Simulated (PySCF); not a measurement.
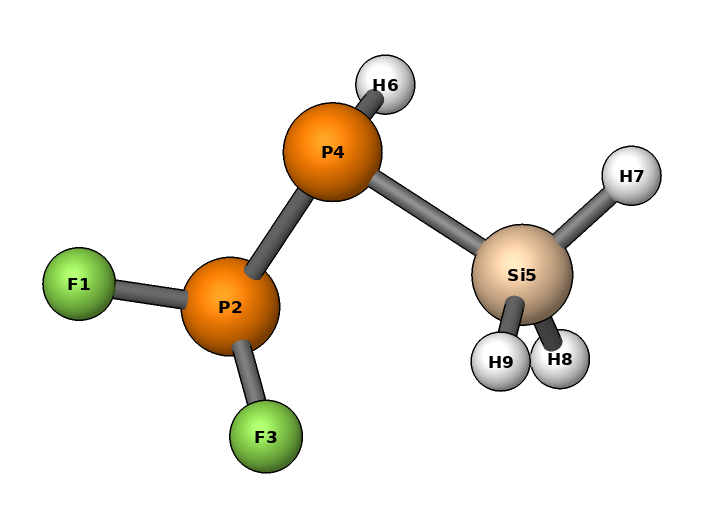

Computed geometry: PBE0-D3(BJ)/def2-SVP optimisation. No frequency run is at hand to confirm it as a minimum. Properties computed with GIAO PBE0/pcSseg-1 NMR shielding, non-relativistic, IEF-PCM water (PySCF 2.14.0). Principal shieldings σ11 ≤ σ22 ≤ σ33, span Ω = σ33 − σ11, skew κ = 3(σiso − σ22)/Ω.

Give the shielding tensors of the Si atoms.

```json
{"atom": "Si5", "σ11": "417.7", "σ22": "437.2", "σ33": "453.0", "σiso": "435.9", "Ω": "35.3", "κ": "−0.10"}
```

Shieldings and span in ppm.

The PBE0/pcSseg-1 NMR shielding run behind this (9 atoms in its input) took 12 s of wall time on one thread of Arm Neoverse N1, with a peak memory of 0.83 GiB. The host was shared, so the time is rough.
